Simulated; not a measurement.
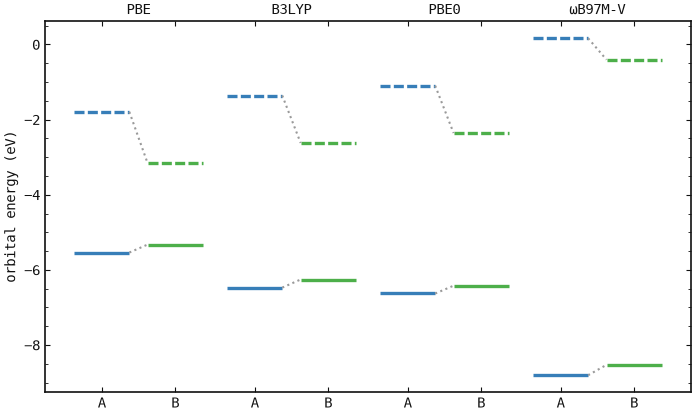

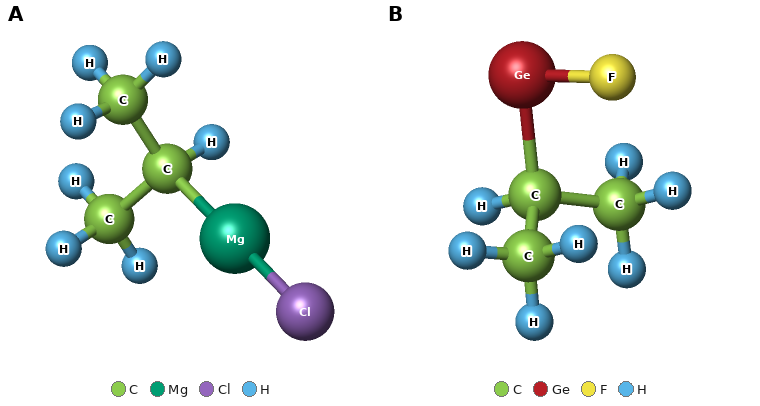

One change: A, C₃H₇ClMg (SMILES C[CH](C)[Mg][Cl]), becomes B, C₃H₇FGe (SMILES C[CH](C)[Ge][F]). MgCl (bound through Mg) on C is replaced by GeF (bound through Ge). HOMO (solid) and LUMO (dashed) computed in def2-TZVPP at PBE0-D4/def2-TZVP geometries, both minima by their frequencies, gas phase. Empty levels above zero depend strongly on the basis.

> What does the change do to HOMO and LUMO?

PBE: the HOMO rises by 0.21 eV, the LUMO falls by 1.37 eV, and the separation goes from 3.75 to 2.16 eV. B3LYP: the HOMO rises by 0.22 eV, the LUMO falls by 1.26 eV, and the separation goes from 5.11 to 3.64 eV. PBE0: the HOMO rises by 0.21 eV, the LUMO falls by 1.26 eV, and the separation goes from 5.53 to 4.06 eV. ωB97M-V: the HOMO rises by 0.28 eV, the LUMO falls by 0.57 eV, and the separation goes from 8.97 to 8.12 eV.

> Do the functionals agree on the effect?

They agree on the direction for both levels; the HOMO shift lies between 0.21 and 0.28 eV and the LUMO shift between −1.37 and −0.57 eV, while the separations themselves differ by up to 6.0 eV between functionals.

Note: one conformer of each flexible molecule.
